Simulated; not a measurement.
## Electronic structure of CH5MoNS2 (SMILES [CH3][Mo]([NH2])(=[S])=[S]) in real space

```yaml
atoms:
  - { symbol: C, position_ang: [-1.4274, -0.6284, -0.0566] }
  - { symbol: Mo, position_ang: [0.3788, 0.2955, -0.5786] }
  - { symbol: N, position_ang: [1.6249, -0.1459, 0.7873] }
  - { symbol: S, position_ang: [0.9012, -0.5221, -2.4475] }
  - { symbol: S, position_ang: [-0.0510, 2.3556, -0.6489] }
  - { symbol: H, position_ang: [-1.7598, -0.2446, 0.9209] }
  - { symbol: H, position_ang: [-1.2724, -1.7175, 0.0004] }
  - { symbol: H, position_ang: [-2.1944, -0.4086, -0.8144] }
  - { symbol: H, position_ang: [1.8505, 0.4700, 1.5663] }
  - { symbol: H, position_ang: [2.3041, -0.9007, 0.7098] }
```

Geometry: PBE0-D4/def2-SVP; core potentials replace the inner electrons of Mo.

Level of theory: isolated molecule in a Gaussian basis; Kohn-Sham density functional theory, functional PBE0.

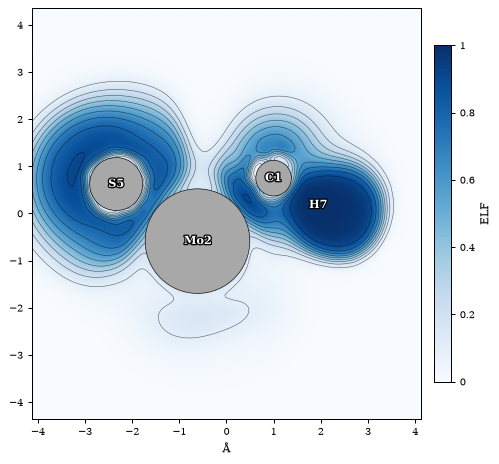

Figure 1. ELF on the plane of atoms C1, Mo2 and S5. Grey discs cover the atomic cores.

### What does the map show?

The section cuts through C, Mo, S and H sites. C–Mo (2.09 Å): the ELF peaks at about 0.90 in the valence shell of C, 0.7 Å from its nucleus, and is about 0.55 at the midpoint. Mo–S (2.11 Å): the ELF peaks at about 0.75 in the valence shell of S, 0.9 Å from its nucleus, and is about 0.50 at the midpoint. C–H (1.10 Å): the ELF climbs to about 1 towards the hydrogen, as it does in any bond to H; an ordinary covalent bond to hydrogen.

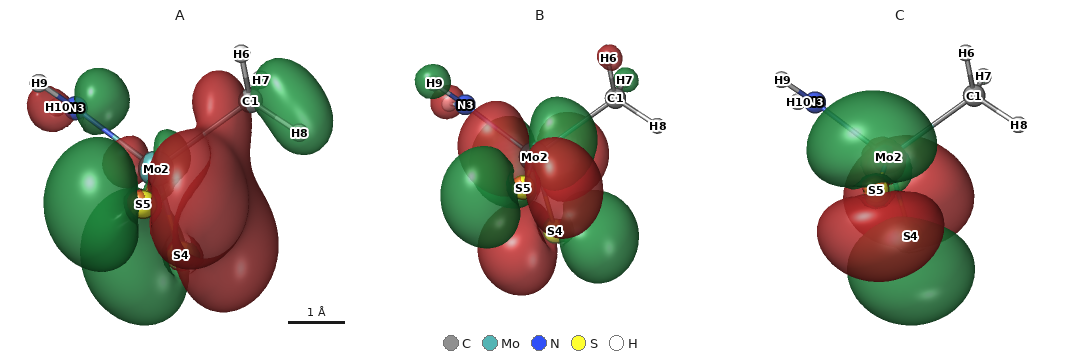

Figure 2. Three frontier orbitals at ±0.08 Å⁻³ᐟ² (green and red are the two phases), in no order.

### Which picture is the HOMO−1, the HOMO and the LUMO?

A is the HOMO−1 (−7.79 eV). By Hirshfeld shares it lies mainly on S4 (about 35 %), S5 (about 35 %), Mo2 (about 15 %) and C1 (about 5 %); largely a combination of lone pairs on S4 and S5. C is the HOMO (−7.13 eV). Its weight (Hirshfeld) is mainly on S4 (about 45 %) and S5 (about 45 %); largely a combination of lone pairs on S4 and S5. B is the LUMO (−2.87 eV). By Hirshfeld shares it lies mainly on Mo2 (about 50 %), S4 (about 20 %) and S5 (about 20 %).

### What is the HOMO–LUMO gap?

4.26 eV between the orbital energies.

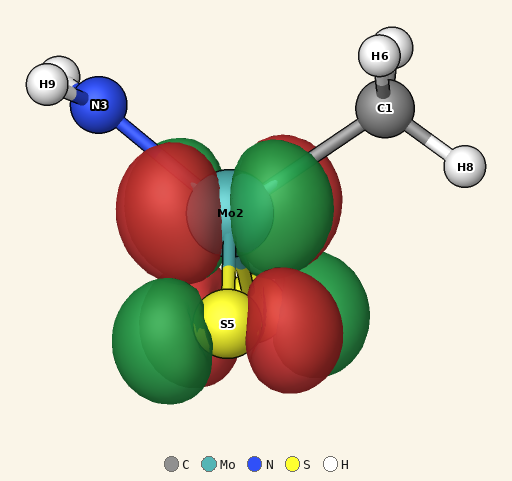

Figure 3. One frontier orbital at ±0.15 Å⁻³ᐟ² (green and red are the two phases), seen across its widest extent.

### Which orbital is it: HOMO or LUMO?

The LUMO, at −2.87 eV. It lies mainly on Mo2 (about 50 %), S4 (about 20 %) and S5 (about 20 %).

Time and hardware: the run behind this (10 atoms in its input) needed 15 s (wall time) on 2 threads of Arm Neoverse V2. Launch command: `dft run input.yaml --threads 2 --pin off --max-ram 5220MiB --events-out events.jsonl --progress --plain --runs-dir runs`. The host was shared, so the time is rough. The program was a development build.
